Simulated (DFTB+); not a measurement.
## Run report: P7 (charge −3), geometry relaxation (part 1 of 3)

System: P7, charge −3.
Method: DFTB2, R-SCC (DFTB+ 25.1).

The geometry comes from this level: GFN2-xTB.

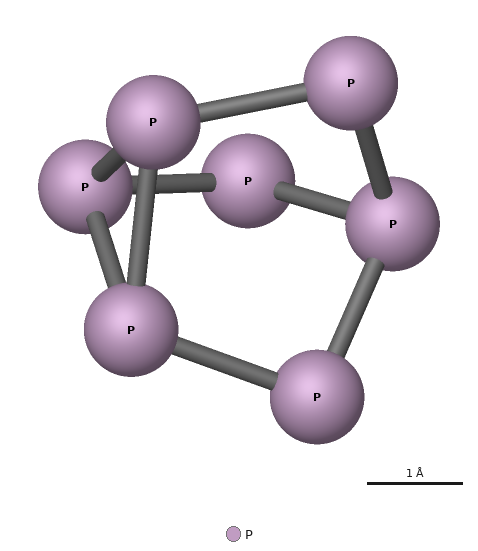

**Figure 1.** The input geometry (ball-and-stick view, seen at a tilt).

The input (dftb_in.hsd)
```
Geometry = GenFormat {
  <<< "mol.gen"
}
Driver = GeometryOptimisation {
  Optimiser = Rational {}
  MaxSteps = 200
  Convergence = {
    GradElem = 1e-05
  }
  AppendGeometries = Yes
}
Hamiltonian = DFTB {
  SCC = Yes
  SlaterKosterFiles = Type2FileNames {
    Prefix = "slakos/"
    Separator = ""
    Suffix = ".spl"
    LowerCaseTypeName = Yes
  }
  MaxAngularMomentum = {
    P = "d"
  }
  Charge = -3
  SCCTolerance = 1e-08
  Filling = Fermi {
    Temperature [Kelvin] = 300
  }
}
Analysis = {
  PrintForces = Yes
}
Options = {
  WriteResultsTag = Yes
}
ParserOptions = {
  ParserVersion = 14
}
```

File mol.gen
```
7 C
P
   1  1      1.071710      0.580820      1.187100
   2  1     -0.045370      2.083470      0.066670
   3  1     -1.150160      0.768160     -1.196800
   4  1     -1.467770     -1.090310      0.000620
   5  1     -0.527550     -0.731560      1.880090
   6  1      0.168220     -1.006050     -1.517840
   7  1      1.950920     -0.604530     -0.419840
```

Machine: 1 thread of Intel Xeon (Granite Rapids), 32 GiB of memory available, shared host.

Command:
```bash
dftb+ > output.log
```

The program's output
```
|  DFTB+ development version (commit: a23bfb2)

Reading input file 'dftb_in.hsd'
Parser version: 14

--------------------------------------------------------------------------------
Reading SK-files:
./slakos/pp.spl
Done.

Processed input in HSD format written to 'dftb_pin.hsd'

Starting initialization...
--------------------------------------------------------------------------------
WARNING!
-> Dipole printed for a charged system : origin dependent quantity
OpenMP threads:              1
Chosen random seed:          1033324278
Current stacksize:           unlimited
Mode:                        Geometry optimisation relaxation
Self consistent charges:     Yes
SCC-tolerance:                 0.100000E-07
Max. scc iterations:                    100
Shell resolved Hubbard:      No
Spin polarisation:           No
Nr. of up electrons:            19.000000
Nr. of down electrons:          19.000000
Periodic boundaries:         No
Electronic solver:           Relatively robust
Mixer:                       Broyden mixer
Mixing parameter:                  0.200000
Nr. of chrg. vec. in memory:            100
Max. SCC-cycles:                        100
Max. nr. of geometry steps:             200
Electronic temperature:              0.950045E-03 H      0.258520E-01 eV
Initial charges:             Set automatically (system chrg:  -0.300E+01)
Included shells:             P:  s, p, d
Extra options:
                             Mulliken analysis
                             Force calculation
Force type                   original

--------------------------------------------------------------------------------

***  Geometry step: 0

 iSCC Total electronic   Diff electronic      SCC error
    1   -0.12455283E+02    0.00000000E+00    0.63789728E+00
    2   -0.12518262E+02   -0.12455283E+02    0.39675739E+00
    3   -0.12526963E+02   -0.62979560E-01    0.77863603E-01
    4   -0.12527275E+02   -0.87008875E-02    0.30471033E-02
    5   -0.12527279E+02   -0.31163608E-03    0.15352189E-03
    6   -0.12527279E+02   -0.44297278E-05    0.43888459E-05
    7   -0.12527279E+02   -0.10321825E-07    0.65384614E-06
    8   -0.12527279E+02   -0.40412118E-11    0.57380700E-07
    9   -0.12527279E+02   -0.76383344E-13    0.22708946E-10

Total Energy:                      -12.2434006016 H         -333.1599 eV
Extrapolated to 0K:                -12.2434006016 H         -333.1599 eV
Total Mermin free energy:          -12.2434006016 H         -333.1599 eV
Force related energy:              -12.2434006016 H         -333.1599 eV

total energy  -1.2243401E+01 H       energy change -1.2243401E+01 H
gradient norm  1.4727056E-01 H/a0    max. gradient  5.2885261E-02 H/a0
step length    0.0000000E+00 a0      max. step      0.0000000E+00 a0

--------------------------------------------------------------------------------

***  Geometry step: 1

 iSCC Total electronic   Diff electronic      SCC error
    1   -0.12520799E+02    0.00000000E+00    0.21541791E-01
    2   -0.12520926E+02    0.64803656E-02    0.11121849E-01
    3   -0.12520932E+02   -0.12679754E-03    0.34744875E-02
    4   -0.12520932E+02   -0.57792989E-05    0.17686418E-05
    5   -0.12520932E+02   -0.54205921E-06    0.17273140E-06
    6   -0.12520932E+02   -0.81712415E-12    0.30682983E-07
    7   -0.12520932E+02   -0.35527137E-14    0.53094684E-09

Total Energy:                      -12.2619256187 H         -333.6640 eV
Extrapolated to 0K:                -12.2619256187 H         -333.6640 eV
Total Mermin free energy:          -12.2619256187 H         -333.6640 eV
Force related energy:              -12.2619256187 H         -333.6640 eV

total energy  -1.2261926E+01 H       energy change -1.8525017E-02 H
gradient norm  1.1060578E-01 H/a0    max. gradient  4.0414645E-02 H/a0
step length    1.4420793E-01 a0      max. step      5.1785463E-02 a0

--------------------------------------------------------------------------------

***  Geometry step: 2

 iSCC Total electronic   Diff electronic      SCC error
    1   -0.12496568E+02    0.00000000E+00    0.57893129E-01
    2   -0.12497505E+02    0.24364307E-01    0.28477936E-01
    3   -0.12497541E+02   -0.93690333E-03    0.75956929E-02
    4   -0.12497544E+02   -0.35922438E-04    0.10713369E-04
    5   -0.12497544E+02   -0.31981038E-05    0.16252450E-06
    6   -0.12497544E+02   -0.38086867E-10    0.38897455E-07
    7   -0.12497544E+02   -0.35527137E-14    0.35813121E-08

Total Energy:                      -12.2888723311 H         -334.3972 eV
Extrapolated to 0K:                -12.2888723311 H         -334.3972 eV
Total Mermin free energy:          -12.2888723311 H         -334.3972 eV
Force related energy:              -12.2888723311 H         -334.3972 eV

total energy  -1.2288872E+01 H       energy change -2.6946712E-02 H
gradient norm  3.9979272E-02 H/a0    max. gradient  1.4946166E-02 H/a0
step length    3.7459497E-01 a0      max. step      1.3691532E-01 a0

--------------------------------------------------------------------------------

***  Geometry step: 3

 iSCC Total electronic   Diff electronic      SCC error
    1   -0.12482729E+02    0.00000000E+00    0.33317265E-01
    2   -0.12483055E+02    0.14814871E-01    0.15490676E-01
    3   -0.12483066E+02   -0.32568224E-03    0.38468729E-02
    4   -0.12483067E+02   -0.11013117E-04    0.55245951E-05
    5   -0.12483067E+02   -0.94111271E-06    0.65704068E-07
    6   -0.12483067E+02   -0.12990498E-10    0.14052676E-07
    7   -0.12483067E+02    0.35527137E-14    0.20464164E-09

Total Energy:                      -12.2938265859 H         -334.5320 eV
Extrapolated to 0K:                -12.2938265859 H         -334.5320 eV
Total Mermin free energy:          -12.2938265859 H         -334.5320 eV
Force related energy:              -12.2938265859 H         -334.5320 eV

total energy  -1.2293827E+01 H       energy change -4.9542548E-03 H
gradient norm  2.2846404E-02 H/a0    max. gradient  1.1118022E-02 H/a0
step length    1.9199373E-01 a0      max. step      6.9745460E-02 a0

--------------------------------------------------------------------------------

***  Geometry step: 4

 iSCC Total electronic   Diff electronic      SCC error
    1   -0.12475411E+02    0.00000000E+00    0.25161971E-01
    2   -0.12475611E+02    0.76552813E-02    0.11034882E-01
    3   -0.12475617E+02   -0.19973326E-03    0.26749704E-02
    4   -0.12475617E+02   -0.58665878E-05    0.40154927E-05
    5   -0.12475617E+02   -0.49538616E-06    0.49448049E-07
    6   -0.12475617E+02   -0.70237149E-11    0.35046037E-08

Total Energy:                      -12.2952035847 H         -334.5695 eV
Extrapolated to 0K:                -12.2952035847 H         -334.5695 eV
Total Mermin free energy:          -12.2952035847 H         -334.5695 eV
Force related energy:              -12.2952035847 H         -334.5695 eV

total energy  -1.2295204E+01 H       energy change -1.3769988E-03 H
gradient norm  2.2700489E-02 H/a0    max. gradient  1.0988320E-02 H/a0
step length    1.1270296E-01 a0      max. step      4.2735513E-02 a0

--------------------------------------------------------------------------------

***  Geometry step: 5

 iSCC Total electronic   Diff electronic      SCC error
    1   -0.12470541E+02    0.00000000E+00    0.32685163E-01
    2   -0.12470901E+02    0.50763490E-02    0.13639038E-01
    3   -0.12470911E+02   -0.36019088E-03    0.31752687E-02
    4   -0.12470912E+02   -0.97629931E-05    0.80844734E-05
    5   -0.12470912E+02   -0.76359012E-06    0.61102192E-07
    6   -0.12470912E+02   -0.28805403E-10    0.10804587E-07
    7   -0.12470912E+02   -0.35527137E-14    0.21551383E-09

Total Energy:                      -12.2964327966 H         -334.6030 eV
Extrapolated to 0K:                -12.2964327966 H         -334.6030 eV
Total Mermin free energy:          -12.2964327966 H         -334.6030 eV
Force related energy:              -12.2964327966 H         -334.6030 eV

total energy  -1.2296433E+01 H       energy change -1.2292119E-03 H
gradient norm  2.5047505E-02 H/a0    max. gradient  1.1431899E-02 H/a0
step length    1.1405760E-01 a0      max. step      5.1853740E-02 a0

--------------------------------------------------------------------------------

***  Geometry step: 6

 iSCC Total electronic   Diff electronic      SCC error
    1   -0.12462477E+02    0.00000000E+00    0.96719382E-01
    2   -0.12465614E+02    0.84349551E-02    0.40374507E-01
    3   -0.12465722E+02   -0.31371730E-02    0.74534246E-02
    4   -0.12465728E+02   -0.10847754E-03    0.81180000E-04
    5   -0.12465728E+02   -0.60318486E-05    0.80721953E-06
    6   -0.12465728E+02   -0.28503955E-08    0.71481561E-07
    7   -0.12465728E+02   -0.13855583E-12    0.20448200E-07
    8   -0.12465728E+02    0.00000000E+00    0.23856472E-11

Total Energy:                      -12.2997142992 H         -334.6923 eV
Extrapolated to 0K:                -12.2997142992 H         -334.6923 eV
Total Mermin free energy:          -12.2997142992 H         -334.6923 eV
Force related energy:              -12.2997142992 H         -334.6923 eV

total energy  -1.2299714E+01 H       energy change -3.2815026E-03 H
gradient norm  2.9907453E-02 H/a0    max. gradient  1.2861114E-02 H/a0
step length    2.7696425E-01 a0      max. step      1.3618154E-01 a0

--------------------------------------------------------------------------------

***  Geometry step: 7

 iSCC Total electronic   Diff electronic      SCC error
    1   -0.12440806E+02    0.00000000E+00    0.34624240E+00
    2   -0.12469966E+02    0.24922277E-01    0.15622400E+00
    3   -0.12471893E+02   -0.29160212E-01    0.19478771E-01
    4   -0.12472050E+02   -0.19263295E-02    0.55497570E-03
    5   -0.12472050E+02   -0.15750862E-03    0.33353043E-04
    6   -0.12472050E+02   -0.10475473E-06    0.26077914E-05
    7   -0.12472050E+02   -0.21518431E-09    0.18173164E-06
    8   -0.12472050E+02   -0.12754242E-11    0.11685399E-08

Total Energy:                      -12.2907849238 H         -334.4493 eV
Extrapolated to 0K:                -12.2907849238 H         -334.4493 eV
Total Mermin free energy:          -12.2907849238 H         -334.4493 eV
Force related energy:              -12.2907849238 H         -334.4493 eV

total energy  -1.2290785E+01 H       energy change  8.9293755E-03 H
gradient norm  4.1933251E-02 H/a0    max. gradient  2.0727735E-02 H/a0
step length    8.0500256E-01 a0      max. step      4.0803189E-01 a0

--------------------------------------------------------------------------------

***  Geometry step: 8

 iSCC Total electronic   Diff electronic      SCC error
    1   -0.12461946E+02    0.00000000E+00    0.18610047E+00
    2   -0.12470213E+02    0.10104507E-01    0.84710303E-01
    3   -0.12470615E+02   -0.82669942E-02    0.91148932E-02
    4   -0.12470635E+02   -0.40177823E-03    0.20077995E-03
    5   -0.12470635E+02   -0.20636236E-04    0.80768887E-05
    6   -0.12470635E+02   -0.15407245E-07    0.83193284E-06
    7   -0.12470635E+02   -0.18330226E-10    0.58252208E-07
    8   -0.12470635E+02   -0.87041485E-13    0.58787641E-10

Total Energy:                      -12.3037879493 H         -334.8031 eV
Extrapolated to 0K:                -12.3037879493 H         -334.8031 eV
Total Mermin free energy:          -12.3037879493 H         -334.8031 eV
Force related energy:              -12.3037879493 H         -334.8031 eV

total energy  -1.2303788E+01 H       energy change -1.3003026E-02 H
gradient norm  2.1013060E-02 H/a0    max. gradient  9.4167384E-03 H/a0
step length    4.8216599E-01 a0      max. step      2.3959023E-01 a0

--------------------------------------------------------------------------------

***  Geometry step: 9

 iSCC Total electronic   Diff electronic      SCC error
    1   -0.12475316E+02    0.00000000E+00    0.11475202E-01
    2   -0.12475370E+02   -0.46811311E-02    0.46760979E-02
    3   -0.12475372E+02   -0.53310405E-04    0.67881473E-03
    4   -0.12475372E+02   -0.19931291E-05    0.25995430E-05
    5   -0.12475372E+02   -0.65481659E-07    0.37019269E-06
    6   -0.12475372E+02   -0.12008172E-11    0.11574949E-07
    7   -0.12475372E+02   -0.15987212E-13    0.21766589E-10

Total Energy:                      -12.3042906930 H         -334.8168 eV
Extrapolated to 0K:                -12.3042906930 H         -334.8168 eV
Total Mermin free energy:          -12.3042906930 H         -334.8168 eV
Force related energy:              -12.3042906930 H         -334.8168 eV

total energy  -1.2304291E+01 H       energy change -5.0274365E-04 H
gradient norm  1.7823948E-02 H/a0    max. gradient  7.5787327E-03 H/a0
step length    3.1413219E-02 a0      max. step      1.2431189E-02 a0

--------------------------------------------------------------------------------

***  Geometry step: 10

 iSCC Total electronic   Diff electronic      SCC error
    1   -0.12486225E+02    0.00000000E+00    0.33684474E-01
    2   -0.12486712E+02   -0.10853199E-01    0.10990981E-01
    3   -0.12486728E+02   -0.48706245E-03    0.16425592E-02
    4   -0.12486728E+02   -0.15782945E-04    0.16591791E-04
    5   -0.12486728E+02   -0.25161994E-06    0.21213988E-05
    6   -0.12486728E+02   -0.49253046E-10    0.17723778E-07
    7   -0.12486728E+02   -0.73363537E-12    0.29194602E-09

Total Energy:                      -12.3051194759 H         -334.8393 eV
Extrapolated to 0K:                -12.3051194759 H         -334.8393 eV
Total Mermin free energy:          -12.3051194759 H         -334.8393 eV
Force related energy:              -12.3051194759 H         -334.8393 eV

total energy  -1.2305119E+01 H       energy change -8.2878288E-04 H
gradient norm  1.7562227E-02 H/a0    max. gradient  6.2519830E-03 H/a0
step length    8.7558718E-02 a0      max. step      4.0530675E-02 a0

--------------------------------------------------------------------------------

***  Geometry step: 11

 iSCC Total electronic   Diff electronic      SCC error
    1   -0.12489216E+02    0.00000000E+00    0.19631331E-01
    2   -0.12489404E+02   -0.24874888E-02    0.40785562E-02
    3   -0.12489410E+02   -0.18879111E-03    0.18840330E-03
    4   -0.12489410E+02   -0.55986919E-05    0.75293776E-05
    5   -0.12489410E+02   -0.24297346E-08    0.98080216E-06
    6   -0.12489410E+02   -0.93347552E-11    0.18310987E-07
    7   -0.12489410E+02   -0.15631940E-12    0.97339914E-10

Total Energy:                      -12.3055655300 H         -334.8515 eV
Extrapolated to 0K:                -12.3055655300 H         -334.8515 eV
Total Mermin free energy:          -12.3055655300 H         -334.8515 eV
Force related energy:              -12.3055655300 H         -334.8515 eV

total energy  -1.2305566E+01 H       energy change -4.4605413E-04 H
gradient norm  1.7059387E-02 H/a0    max. gradient  6.0032137E-03 H/a0
step length    4.7307613E-02 a0      max. step      2.1683922E-02 a0

--------------------------------------------------------------------------------

***  Geometry step: 12

 iSCC Total electronic   Diff electronic      SCC error
    1   -0.12488509E+02    0.00000000E+00    0.65384579E-01
    2   -0.12490497E+02    0.90071756E-03    0.12337504E-01
    3   -0.12490569E+02   -0.19881130E-02    0.89067362E-03
    4   -0.12490569E+02   -0.71373498E-04    0.82170706E-04
    5   -0.12490569E+02   -0.65136810E-07    0.69507194E-05
    6   -0.12490569E+02   -0.15707293E-08    0.17823325E-06
    7   -0.12490569E+02   -0.71285200E-11    0.61336625E-08

Total Energy:                      -12.3064766405 H         -334.8763 eV
Extrapolated to 0K:                -12.3064766405 H         -334.8763 eV
Total Mermin free energy:          -12.3064766405 H         -334.8763 eV
Force related energy:              -12.3064766405 H         -334.8763 eV

total energy  -1.2306477E+01 H       energy change -9.1111047E-04 H
gradient norm  8.4177509E-03 H/a0    max. gradient  2.5969592E-03 H/a0
step length    1.4327441E-01 a0      max. step      5.7419600E-02 a0

--------------------------------------------------------------------------------

***  Geometry step: 13

 iSCC Total electronic   Diff electronic      SCC error
    1   -0.12487285E+02    0.00000000E+00    0.49431853E-02
    2   -0.12487291E+02    0.32841116E-02    0.23967769E-02
    3   -0.12487292E+02   -0.66267578E-05    0.47948621E-03
    4   -0.12487292E+02   -0.34585504E-06    0.35202978E-05
    5   -0.12487292E+02   -0.28678038E-07    0.98035373E-07
    6   -0.12487292E+02   -0.30286884E-11    0.15267672E-07
    7   -0.12487292E+02   -0.17763568E-14    0.28617109E-11

Total Energy:                      -12.3065929383 H         -334.8794 eV
Extrapolated to 0K:                -12.3065929383 H         -334.8794 eV
Total Mermin free energy:          -12.3065929383 H         -334.8794 eV
Force related energy:              -12.3065929383 H         -334.8794 eV

total energy  -1.2306593E+01 H       energy change -1.1629784E-04 H
gradient norm  3.3784610E-03 H/a0    max. gradient  1.4735564E-03 H/a0
step length    2.0520226E-02 a0      max. step      7.1886375E-03 a0

--------------------------------------------------------------------------------

***  Geometry step: 14

 iSCC Total electronic   Diff electronic      SCC error
    1   -0.12485218E+02    0.00000000E+00    0.15655678E-02
    2   -0.12485219E+02    0.20736214E-02    0.31622976E-03
    3   -0.12485219E+02   -0.10054822E-05    0.34115201E-05
    4   -0.12485219E+02   -0.37369015E-07    0.71845235E-06
    5   -0.12485219E+02   -0.42614801E-11    0.43656583E-07
    6   -0.12485219E+02   -0.74606987E-13    0.26573295E-08
```

Time and hardware: the DFTB+ run behind this (7 atoms in its input) took 0.22 s of wall time on one thread of Intel Xeon 6975P-C (Granite Rapids). The machine was shared, so the time is rough.
